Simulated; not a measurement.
# Single-point calculation, with input and output: C2H6InN

System: C2H6InN.
Method: RKS B2PLYP/x2c-TZVPPall.

The geometry comes from this level: PBE0-D4/def2-TZVP.

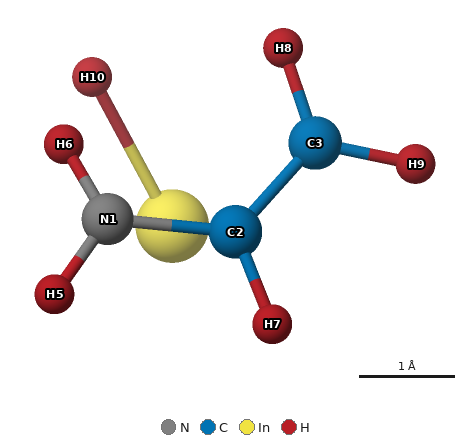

The structure (ball-and-stick view, seen at a tilt; atoms are numbered from 1 in the order of the input). Sticks mark near contacts. Bond lengths as drawn: C–C 1.35 Å, C–H 1.08 to 1.09 Å, C–N 1.36 Å, H–In 1.88 Å and H–N 1.00 to 1.01 Å.

**Input file**
```yaml
crystal:
  periodic: [false, false, false]
  atoms:
    - {symbol: N, position_ang: [-0.984458, 0.651702, -0.528806]}
    - {symbol: C, position_ang: [-0.650967, -0.572363, -0.038898]}
    - {symbol: C, position_ang: [0.166623, -0.810378, 1.003798]}
    - {symbol: In, position_ang: [2.023014, 0.116674, -1.119909]}
    - {symbol: H, position_ang: [-1.500439, 0.727352, -1.384402]}
    - {symbol: H, position_ang: [-0.465197, 1.460514, -0.215237]}
    - {symbol: H, position_ang: [-1.087591, -1.406028, -0.581653]}
    - {symbol: H, position_ang: [0.569680, -0.006937, 1.607476]}
    - {symbol: H, position_ang: [0.353054, -1.830440, 1.306674]}
    - {symbol: H, position_ang: [1.659181, 1.618803, -0.046043]}
basis:
  gaussian: {orbitals: x2c-TZVPPall, final_grid: {core_spheres: 8, valence_spheres: 7, degree: 23}}
hamiltonian: {xc: {name: B2PLYP}, dispersion: d4}
output: {forces: true}
```

Machine: 4 threads of AMD EPYC, 15 GiB of memory available, shared host.

Run as:
```bash
dft run in.yaml --threads 4 --pin off --events-out ev --progress --plain --max-ram 10444MiB
```

**Output**
```
Error: invalid value for `hamiltonian.dispersion`: no damping is tabulated for this functional; type it, or the functional that lends it
```

**What the run reported**

```csv
quantity,value
outcome,refused by the program
```

**What went wrong**

This input holds a deliberate fault: damping. The program refused the input: “invalid value for `hamiltonian.dispersion`: no damping is tabulated for this functional; type it, or the functional that lends it”

Run time: the run behind this (10 atoms in its input) lasted 0.05 s of wall time on 4 threads of AMD EPYC 9R45. The machine was shared with other jobs. The program was a development build.
